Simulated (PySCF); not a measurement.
## Electronic structure of C5H7BOSi in real space

Input file:

```
{"job": {"kind": "nmr", "xc": "PBE0", "basis": "pcSseg-1"}, "charge": 0, "multiplicity": 1}
B      0.506506     2.154789     0.989681
Si     0.446764     0.367901     0.230836
C      1.587093    -0.034948    -1.182868
C      2.328265    -0.279380    -2.099286
C      0.260203    -1.242533     1.311614
O     -1.070521    -1.496686     0.831283
C     -1.256884    -0.473474    -0.062913
C     -2.344530    -0.288665    -0.795969
H      0.265529     2.374549     2.111691
H      0.752176     3.068021     0.303353
H      2.972172    -0.502291    -2.901695
H      0.237450    -1.127274     2.397766
H      0.905026    -2.089019     1.067977
H     -3.179925    -0.967727    -0.753083
H     -2.413737     0.544724    -1.470300
```

Command:

```sh
OMP_NUM_THREADS=1 python probes_run.py task.json out
```

Geometry: GFN2-xTB.

Computed with PBE0/pcSseg-1, SCF density, gas phase, non-relativistic (PySCF).

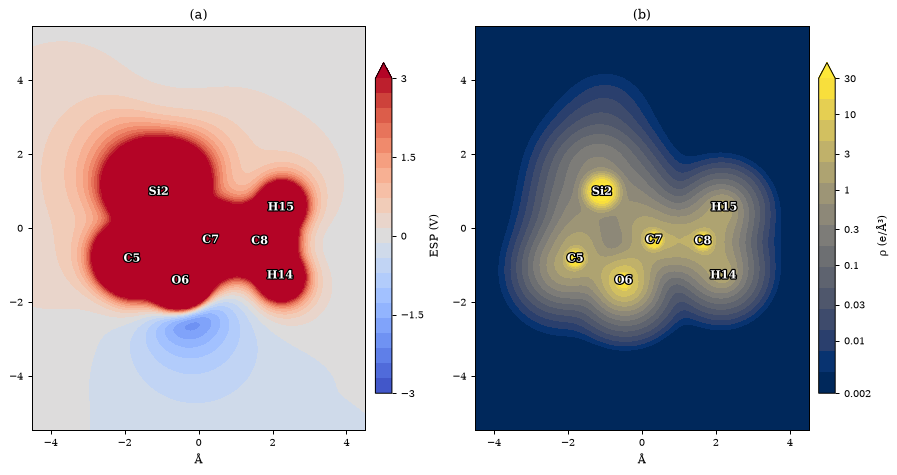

Figure 1. (a) molecular electrostatic potential; (b) electron density on the plane of atoms C5, Si2 and C7.

### What do the fields say about this system?

- The plane passes through Si, C, O and H nuclei.
- C–O (1.37 Å): ρ is about 2.3 e/Å³ halfway, with its minimum of 2 e/Å³ about 0.5 Å from C.
- C–H (1.08 Å): ρ at the midpoint is about 2 e/Å³.
- C–C (1.32 Å): ρ at the midpoint is about 2.3 e/Å³.
- C–O (1.44 Å): the density is about 2 e/Å³ at the midpoint, with its minimum of 1.7 e/Å³ about 0.5 Å from C.
- In this plane, outside the dense part of the molecule, the potential is most negative (−1.9 V) near O6.

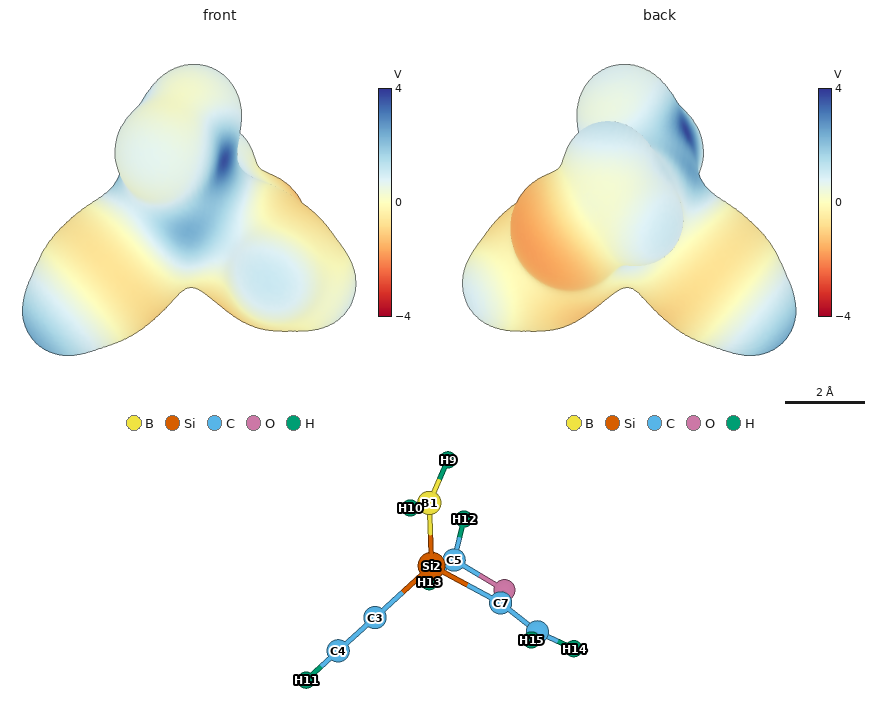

Figure 2. The molecular electrostatic potential painted on the density surface at 0.004 e/bohr³, seen from the front and from behind; the colour scale runs from red (negative) to blue (positive). The bare structure is drawn below in the same view.

### Which sites attract a positive test charge, and which a negative one?

A positive charge is drawn to the negative regions and a negative charge to the positive ones. The most negative region (about −1.7 V) lies over O6, the most positive (about +3.4 V) over B1. O6 is a likely acceptor of a hydrogen bond.

### What dipole moment does the calculation give?

Its dipole moment is 2.46 D.

Time and hardware: the PBE0/pcSseg-1 NMR shielding run behind this (15 atoms in its input) took 41 s (wall time) on one thread of Arm Neoverse V1, with a peak memory of 0.81 GiB. The host was shared with other jobs, which can slow a run.
